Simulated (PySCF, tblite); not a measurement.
**C2H9Ge2NSi: geometry, infrared bands and NMR shifts**

What infrared bands and NMR shifts should C2H9Ge2NSi (`C#[C][Ge@H]([SiH3])[NH][GeH3]`) show?

The runs use tblite 0.8.0 and PySCF 2.14.0, with density-fitted response routines of our own; the level of theory stands in each step. All values are computed, except where a source is named. Atoms count from 0, in the outputs and in this text.

## Step 1: The molecule as given

15 atoms, charge 0, multiplicity 1; geometry from: force field or distance geometry start.

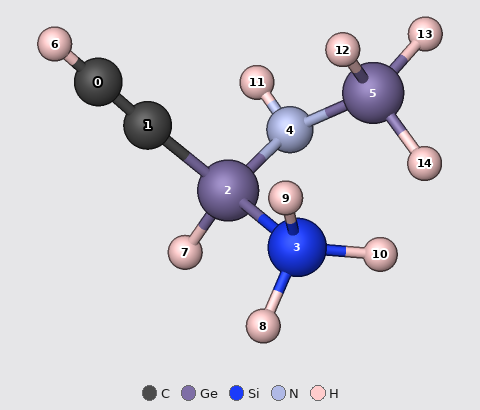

The starting geometry (carbon dark grey, germanium purple, silicon blue, nitrogen light blue, hydrogen pink), atoms numbered.

## Step 2: Relaxing the molecule with GFN2-xTB

The job: settings as JSON, then the geometry in Å.

```
{"job": {"kind": "relax", "xc": "GFN2-xTB", "basis": "xTB"}, "charge": 0, "multiplicity": 1}
C     -2.046500     2.298600     0.978900
C     -1.541000     1.476900     0.236700
Ge    -0.694100     0.179300    -0.871900
Si    -0.806100    -1.894500     0.119400
N      1.042300     0.746400    -1.181600
Ge     2.135800    -0.046600     0.070200
H     -2.490900     3.024100     1.624400
H     -1.466700     0.225100    -2.223400
H     -1.993500    -2.601500    -0.426000
H     -1.004800    -1.678100     1.577800
H      0.408900    -2.667000    -0.146900
H      1.089900     1.785500    -1.076600
H      1.605500     0.258800     1.502800
H      3.619000     0.475000    -0.023200
H      2.137800    -1.573800    -0.182600
```

Started as:

```bash
$ OMP_NUM_THREADS=1 python probes_run.py task.json out
```

This one command runs all jobs of the session in turn.

What it wrote:

```text
step      E/eV     max force
  0    -470.37760    1.549
  1    -470.43200    3.013
  2    -470.48985    1.696
  3    -470.53497    0.693
  4    -470.56702    0.454
  5    -470.59123    0.570
  6    -470.61215    0.443
  7    -470.63999    0.557
  8    -470.66869    0.502
  9    -470.70080    0.431
 10    -470.72623    0.402
 11    -470.74174    0.345
 12    -470.75194    0.238
 13    -470.76083    0.324
 14    -470.76886    0.295
 15    -470.77654    0.318
 16    -470.78364    0.254
 17    -470.78955    0.274
 18    -470.79537    0.337
 19    -470.80159    0.303
 20    -470.80635    0.216
 21    -470.80952    0.155
 22    -470.81212    0.141
 23    -470.81432    0.162
 24    -470.81649    0.168
 25    -470.81879    0.136
 26    -470.82089    0.148
 27    -470.82258    0.104
 28    -470.82385    0.108
 29    -470.82474    0.092
 30    -470.82545    0.073
 31    -470.82643    0.089
 32    -470.82731    0.107
 33    -470.82808    0.087
 34    -470.82857    0.052
 35    -470.82900    0.049
 36    -470.82957    0.088
 37    -470.83035    0.129
 38    -470.83112    0.124
 39    -470.83162    0.074
 40    -470.83188    0.032
 41    -470.83207    0.040
 42    -470.83230    0.065
 43    -470.83260    0.078
 44    -470.83299    0.070
 45    -470.83340    0.042
 46    -470.83369    0.031
 47    -470.83387    0.035
 48    -470.83401    0.037
 49    -470.83419    0.047
 50    -470.83441    0.052
 51    -470.83460    0.034
 52    -470.83470    0.017
 53    -470.83475    0.016
 54    -470.83478    0.019
 55    -470.83484    0.021
 56    -470.83491    0.026
 57    -470.83500    0.035
 58    -470.83508    0.030
 59    -470.83513    0.015
 60    -470.83515    0.010
 61    -470.83516    0.011
 62    -470.83519    0.023
 63    -470.83524    0.038
 64    -470.83535    0.051
 65    -470.83552    0.051
 66    -470.83568    0.029
 67    -470.83579    0.028
 68    -470.83589    0.034
 69    -470.83606    0.062
 70    -470.83639    0.094
 71    -470.83697    0.112
 72    -470.83763    0.086
 73    -470.83817    0.061
 74    -470.83850    0.052
 75    -470.83880    0.056
 76    -470.83932    0.081
 77    -470.84010    0.085
 78    -470.84028    0.058
 79    -470.84101    0.041
 80    -470.84122    0.038
 81    -470.84157    0.044
 82    -470.84181    0.034
 83    -470.84212    0.040
 84    -470.84238    0.039
 85    -470.84267    0.037
 86    -470.84301    0.039
 87    -470.84338    0.039
 88    -470.84367    0.034
 89    -470.84386    0.032
 90    -470.84402    0.038
 91    -470.84418    0.048
 92    -470.84440    0.038
 93    -470.84472    0.062
 94    -470.84511    0.060
 95    -470.84555    0.040
 96    -470.84566    0.025
 97    -470.84578    0.027
 98    -470.84595    0.040
 99    -470.84622    0.062
100    -470.84658    0.078
101    -470.84691    0.062
102    -470.84713    0.033
103    -470.84727    0.038
104    -470.84743    0.050
105    -470.84767    0.085
106    -470.84803    0.054
107    -470.84857    0.032
108    -470.84878    0.041
109    -470.84903    0.044
110    -470.84920    0.035
111    -470.84940    0.020
112    -470.84944    0.019
113    -470.84953    0.017
114    -470.84959    0.017
115    -470.84973    0.020
116    -470.84984    0.016
117    -470.84990    0.013
118    -470.84993    0.012
119    -470.84994    0.013
120    -470.84997    0.014
121    -470.85001    0.016
122    -470.85007    0.017
123    -470.85013    0.017
124    -470.85016    0.013
125    -470.85018    0.011
126    -470.85020    0.010
127    -470.85023    0.015
128    -470.85026    0.019
129    -470.85030    0.015
130    -470.85032    0.011
131    -470.85035    0.010
132    -470.85038    0.011
133    -470.85041    0.012
134    -470.85044    0.013
135    -470.85047    0.012
136    -470.85049    0.011
137    -470.85050    0.012
138    -470.85052    0.009
```

Relaxation path: (not every step is listed)

```csv
step,energy from step 0 (eV),largest force (eV/Å)
0,0.0000,1.5492
1,-0.0544,3.0133
2,-0.1123,1.6959
3,-0.1574,0.6929
4,-0.1894,0.4543
5,-0.2136,0.5705
6,-0.2346,0.4431
7,-0.2624,0.5572
8,-0.2911,0.5024
20,-0.4288,0.2165
32,-0.4497,0.1069
44,-0.4554,0.0697
56,-0.4573,0.0260
68,-0.4583,0.0337
80,-0.4636,0.0385
92,-0.4668,0.0381
104,-0.4698,0.0497
116,-0.4722,0.0158
128,-0.4727,0.0190
133,-0.4728,0.0122
134,-0.4728,0.0126
135,-0.4729,0.0124
136,-0.4729,0.0107
137,-0.4729,0.0117
138,-0.4729,0.0093
```

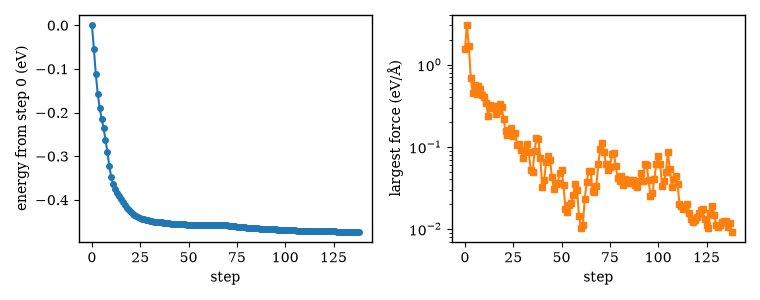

Energy and largest force along the relaxation.

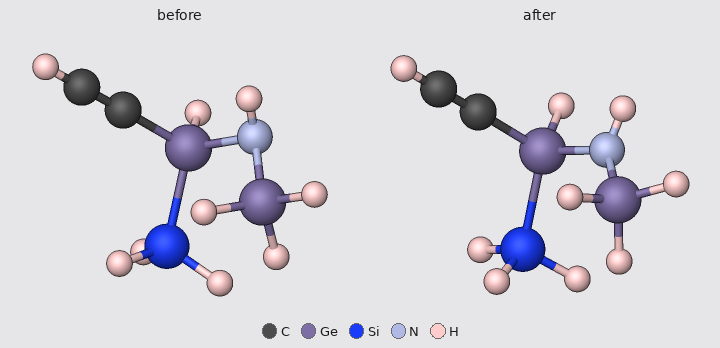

The geometry before (left) and after (right).

Distances of close pairs at the start and the end, largest changes first:

```csv
bond,before (Å),after (Å),change (Å)
Ge5–H13,1.575,1.498,-0.078
Ge5–H12,1.558,1.506,-0.051
Ge5–H14,1.548,1.497,-0.051
Ge2–Si3,2.301,2.341,+0.040
N4–H11,1.045,1.010,-0.035
N4–Ge5,1.842,1.808,-0.034
Ge2–H7,1.557,1.528,-0.029
Si3–H9,1.488,1.465,-0.023
```

The next job starts from the end point, and lists it.

## Step 3: Infrared spectrum with GFN2-xTB

The job: settings as JSON, then the geometry in Å.

```
{"job": {"kind": "ir", "xc": "GFN2-xTB", "basis": "xTB"}, "charge": 0, "multiplicity": 1}
C     -2.049449     2.292691     1.009922
C     -1.598065     1.457412     0.269869
Ge    -0.777785     0.120360    -0.837931
Si    -1.000373    -2.065147    -0.029570
N      1.019051     0.537324    -0.967540
Ge     2.264606     0.178152     0.292811
H     -2.462078     3.025397     1.645498
H     -1.286191     0.476218    -2.234414
H     -2.390277    -2.499558    -0.183531
H     -0.646026    -2.113910     1.391084
H     -0.132785    -2.974772    -0.779445
H      1.195467     1.396978    -1.468297
H      2.011361     0.832736     1.625695
H      3.579382     0.650175    -0.246734
H      2.268750    -1.306066     0.490670
```

What it wrote:

```text
mode    cm-1     km/mol
  1      25.1      0.19
  2      57.0      0.04
  3      68.8      0.11
  4      72.3      0.14
  5     101.4      0.35
  6     126.6      1.03
  7     153.7      1.78
  8     224.8     15.32
  9     273.1     41.94
 10     357.0      2.66
 11     387.0     72.04
 12     455.1     14.75
 13     467.3     52.57
 14     480.5     24.13
 15     485.4     35.37
 16     548.8    102.08
 17     573.6     27.18
 18     635.1    435.74
 19     660.5    268.00
 20     673.0     79.76
 21     691.1    342.31
 22     738.4    112.11
 23     773.5    209.77
 24     776.0    133.75
 25     780.7    215.33
 26     797.1    250.01
 27     823.1    171.55
 28     853.1    135.42
 29    1098.6     79.62
 30    1795.0    541.38
 31    1919.1    231.00
 32    1995.0    401.34
 33    2044.5    534.86
 34    2172.4     13.52
 35    2240.7    139.46
 36    2250.7    351.63
 37    2256.0    357.98
 38    3330.3      1.45
 39    3402.5      3.39
```

The strongest bands and the atoms that carry them (share of the mass-weighted mode):

```csv
cm⁻¹,km/mol,atoms
635,435.7,"H7 38 %, N4 12 %, H6 12 %, H14 10 %"
660,268.0,"H6 35 %, H7 21 %, N4 16 %"
691,342.3,"H6 37 %, H7 36 %, N4 11 %"
1795,541.4,H7 99 %
1995,401.3,"H14 41 %, H13 36 %, H12 21 %"
2044,534.9,"H13 50 %, H14 48 %"
2251,351.6,"H8 69 %, H9 19 %"
2256,358.0,"H10 80 %, H8 14 %"
```

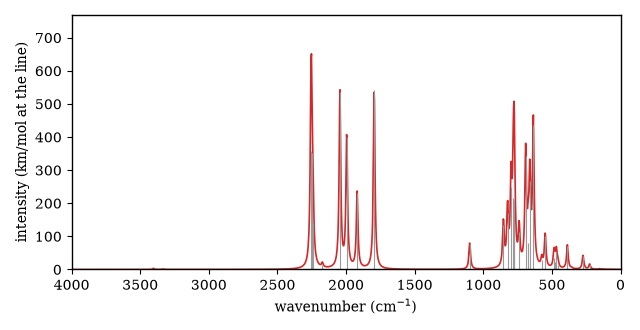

The infrared spectrum from these modes, unscaled. Lines are broadened to a width of 14 cm⁻¹ (Lorentzian).

## Step 4: NMR shieldings: PBE0/pcSseg-1

Settings changed since step 3:

```diff
@@ -1,2 +1,2 @@
-{"job": {"kind": "ir", "xc": "GFN2-xTB", "basis": "xTB"}, "charge": 0, "multiplicity": 1}
+{"job": {"kind": "nmr", "xc": "PBE0", "basis": "pcSseg-1"}, "charge": 0, "multiplicity": 1}
 C     -2.049449     2.292691     1.009922
```

Level: GIAO PBE0/pcSseg-1 NMR shielding, non-relativistic, gas phase.

What it wrote:

```text
coarse grid: 58976 points
cycle   1  E = -4578.3949040690  dE = -9.300e-01  |g| = 1.297e+00  |ddm| = 3.900e+00
cycle   2  E = -4578.2902056497  dE =  1.047e-01  |g| = 1.419e+00  |ddm| = 1.567e+00
cycle   3  E = -4578.5220158337  dE = -2.318e-01  |g| = 2.466e-01  |ddm| = 1.048e+00
cycle   4  E = -4578.5335001080  dE = -1.148e-02  |g| = 9.356e-02  |ddm| = 2.550e-01
cycle   5  E = -4578.5351198108  dE = -1.620e-03  |g| = 1.337e-02  |ddm| = 8.782e-02
cycle   6  E = -4578.5351414819  dE = -2.167e-05  |g| = 9.575e-03  |ddm| = 1.695e-02
cycle   7  E = -4578.5351634680  dE = -2.199e-05  |g| = 1.650e-03  |ddm| = 7.314e-03
cycle   8  E = -4578.5351640465  dE = -5.785e-07  |g| = 3.940e-04  |ddm| = 1.652e-03
final grid: 119760 points
cycle   9  E = -4578.5351639959  dE = -1.014e-08  |g| = 5.479e-04  |ddm| = 1.790e-03
cycle  10  E = -4578.5351638615  dE =  1.344e-07  |g| = 9.387e-04  |ddm| = 8.790e-04
cycle  11  E = -4578.5351640349  dE = -1.734e-07  |g| = 1.966e-04  |ddm| = 6.595e-04
cycle  12  E = -4578.5351640428  dE = -7.883e-09  |g| = 7.496e-06  |ddm| = 1.313e-04
cycle  13  E = -4578.5351640428  dE = -4.547e-12  |g| = 2.966e-06  |ddm| = 1.247e-05
converged SCF energy = -4578.5351640428

GIAO shielding tensors (ppm)
atom      isotropic    diamagn.    paramagn.     s11        s22        s33       span
  0 C       84.675     260.893    -176.218      1.041      7.869    245.115    244.073
  1 C       95.149     272.031    -176.882     -9.440      1.389    293.497    302.937
  2 Ge    1444.636    2756.224   -1311.589   1344.072   1403.883   1585.953    241.881
  3 Si     459.651     879.366    -419.715    446.685    462.847    469.421     22.736
  4 N      268.428     328.608     -60.181    236.842    257.093    311.348     74.506
  5 Ge    1471.902    2756.656   -1284.754   1336.988   1416.723   1661.995    325.007
  6 H       29.753      34.040      -4.286     24.488     24.620     40.152     15.664
  7 H       26.266      27.675      -1.409     19.606     21.274     37.919     18.313
  8 H       28.123      27.474       0.649     24.196     25.543     34.630     10.434
  9 H       27.795      28.449      -0.654     24.131     26.403     32.850      8.719
 10 H       27.987      27.977       0.010     23.983     26.089     33.889      9.906
 11 H       32.271      33.118      -0.847     21.003     29.797     46.013     25.010
 12 H       26.940      29.964      -3.024     19.547     23.067     38.206     18.659
 13 H       27.257      28.777      -1.520     20.155     22.166     39.450     19.295
 14 H       27.463      29.929      -2.466     20.045     24.535     37.811     17.766
```

Wall time 72 s (1 thread of Arm Neoverse N1, shared host); peak memory 1 GiB.

Shifts follow as δ = σ(reference) − σ, with reference shieldings (ppm) from runs at the same level and on the same kind of geometry: 1H TMS 31.72, 13C TMS 186.9, 29Si TMS 349.2, 15N NH3 267.7, 73Ge GeMe4 1331. The references are single molecules in the gas phase, so shifts against H2O, NH3, PH3, H3PO4 or CFCl3 are not on the usual liquid scales and can be off by tens of ppm. Atoms listed in one row are averaged.

```csv
atoms,environment,σ (ppm),δ (ppm)
C0,terminal alkyne carbon,84.7,102.3
C1,alkyne carbon,95.1,91.8
H7,"hydrogen on a germanium bonded to C, N, Si",26.27,5.45
"H12, H13, H14",hydrogen on a germanium bonded to N,27.22,4.50
"H8, H9, H10",hydrogen on a silicon bonded to Ge,27.97,3.75
H6,hydrogen on a terminal alkyne carbon,29.75,1.96
H11,hydrogen on a nitrogen bonded to 2 Ge,32.27,-0.55
Ge2,"germanium bonded to C, N, Si, H",1445,-114
Ge5,"germanium bonded to N, 3 H",1472,-141
Si3,"silicon bonded to Ge, 3 H",459.7,-110.5
N4,"nitrogen bonded to 2 Ge, H",268.4,-0.7
```

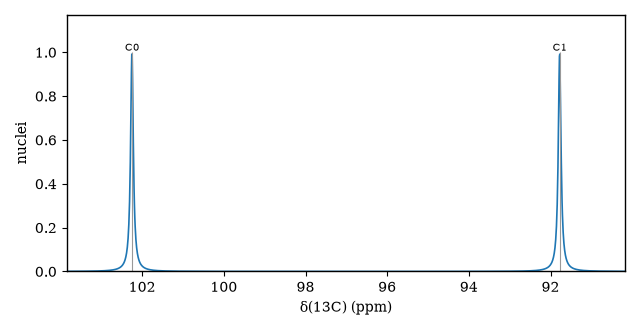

13C lines at the computed shifts, without couplings. Lines are broadened to a width of 0.08 ppm (Lorentzian).

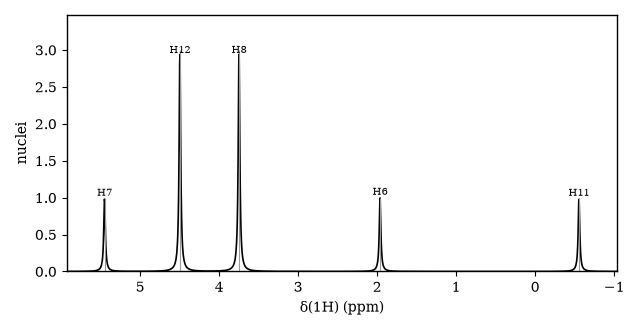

1H lines at the computed shifts, without couplings. Lines are broadened to a width of 0.02 ppm (Lorentzian).

The run also stored atomic charges by several schemes (e):

```csv
atoms,Mulliken,IAO,Hirshfeld,ESP fit
C0,-0.34,-0.21,-0.10,-0.35
C1,-0.15,-0.31,-0.17,-0.15
Ge2,0.55,0.65,0.33,0.42
Si3,0.36,0.31,0.23,0.18
N4,-0.93,-0.86,-0.34,-0.80
Ge5,0.44,0.62,0.34,0.43
```

IAO charges:

C0 -0.21; C1 -0.31; Ge2 0.65; Si3 0.31; N4 -0.86; Ge5 0.62; H6 0.20; H7 -0.08; H8 -0.09; H9 -0.09; H10 -0.09; H11 0.26; H12 -0.12; H13 -0.09; H14 -0.11

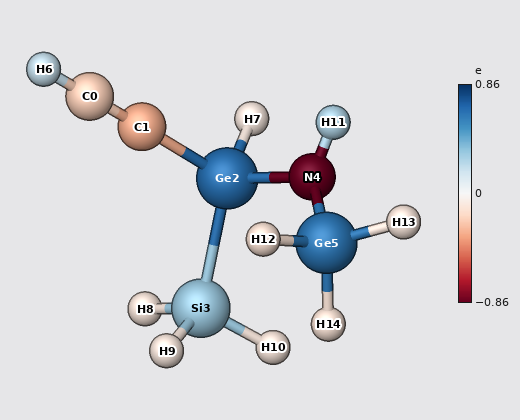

IAO charges, as colours on the atoms.

Mayer bond orders: C0–C1 2.72, C1–Ge2 0.71, Ge2–Si3 0.91, Ge2–N4 0.88, N4–Ge5 0.89.

## Step 5: Summary of results

```
                                                              quantity                              value
                             strongest single infrared mode (GFN2-xTB)              1795 cm⁻¹, 541 km/mol
                                          zero-point energy (GFN2-xTB)                      53.7 kcal/mol
                                13C shifts against TMS (PBE0/pcSseg-1)                    102.3, 91.8 ppm
1H shifts against TMS (PBE0/pcSseg-1, means over atoms taken as alike)  5.45, 4.50, 3.75, 1.96, -0.55 ppm
                             73Ge shifts against GeMe4 (PBE0/pcSseg-1)                     -114, -141 ppm
                               29Si shifts against TMS (PBE0/pcSseg-1)                         -110.5 ppm
                                15N shifts against NH3 (PBE0/pcSseg-1)                           -0.7 ppm
```

**Reading.** The optimisation took 138 steps and gained 0.473 eV; among the close pairs (by a distance rule), Ge5–H13 changed most, from 1.575 to 1.498 Å. No mode is imaginary among the 39: a minimum at this level. The strongest single mode, at 1795 cm⁻¹, moves mainly H7. Unscaled tight-binding wavenumbers are off by several per cent, some by more. Its intensities can rank the bands wrongly. At PBE0/pcSseg-1: The widest tensor belongs to Ge5: span 325 ppm, with a paramagnetic part of -1285 ppm. Spin-orbit coupling is left out, which matters for shieldings and couplings at and beside the heavy atoms.
